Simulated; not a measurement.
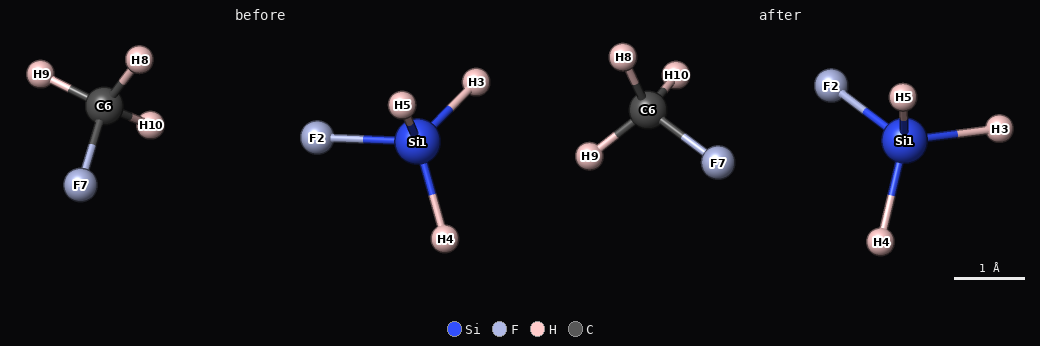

The structure of CH6F2Si (coarse preliminary run) before (left) and after (right) a relaxation, at one scale.

Style: ball-and-stick. Shown at a tilt.

All numbers below come from RKS PBE-D4/def2-SVP.

The input:
```yaml
crystal:
  periodic: [false, false, false]
  atoms:
    - {symbol: Si, position_ang: [-0.088400, -0.010000, -2.340600]}
    - {symbol: F, position_ang: [-0.826500, 0.466800, -0.989800]}
    - {symbol: H, position_ang: [-0.139800, 1.159600, -3.208300]}
    - {symbol: H, position_ang: [-0.866600, -1.135600, -2.834700]}
    - {symbol: H, position_ang: [1.262200, -0.365600, -1.926500]}
    - {symbol: C, position_ang: [0.138900, 0.044200, 2.241900]}
    - {symbol: F, position_ang: [-0.023900, -1.270800, 2.576700]}
    - {symbol: H, position_ang: [1.157200, 0.171900, 1.872800]}
    - {symbol: H, position_ang: [-0.024100, 0.644700, 3.140600]}
    - {symbol: H, position_ang: [-0.588900, 0.294900, 1.467800]}
basis:
  gaussian: {orbitals: def2-SVP}
hamiltonian: {xc: pbe, dispersion: d4}
relax: {f_tol: 0.03, max_steps: 250}
```

Command:
```bash
dft run in.yaml --threads 4 --pin off --events-out ev --progress --plain --max-ram 9574MiB
```

Q: What changed between the two?

A: F7 moves most after the best rigid fit: 1.73 Å. Largest moves by element: F 1.73 Å, H 1.25 Å, Si 0.48 Å, C 0.35 Å. Some distances before and after: Si1–H3 1.457 → 1.504 Å, Si1–H4 1.455 → 1.498 Å, Si1–F2 1.611 → 1.647 Å, C6–F7 1.367 → 1.389 Å. Bond angles that change, for instance: F2–Si1–H5 105.0° → 109.5°, H3–Si1–H4 113.6° → 109.4°, F2–Si1–H4 105.6° → 109.7°. Over 24 accepted moves (25 points after the start) the energy falls by 31.8 kJ/mol. Largest force component: 1.2 eV/Å at the start, 0.0022 eV/Å at the end. The line search rejected the trial step at point 5 of the run, counted from 0. The forces were under the threshold at step 4 (counted from 0), but the run went on from there. The run took 20 s on 4 threads of Arm Neoverse V1, on a shared host.

Limits of the set-up: the start holds two separate molecules, 2.5 Å apart at their closest, whose relative position is a soft coordinate.
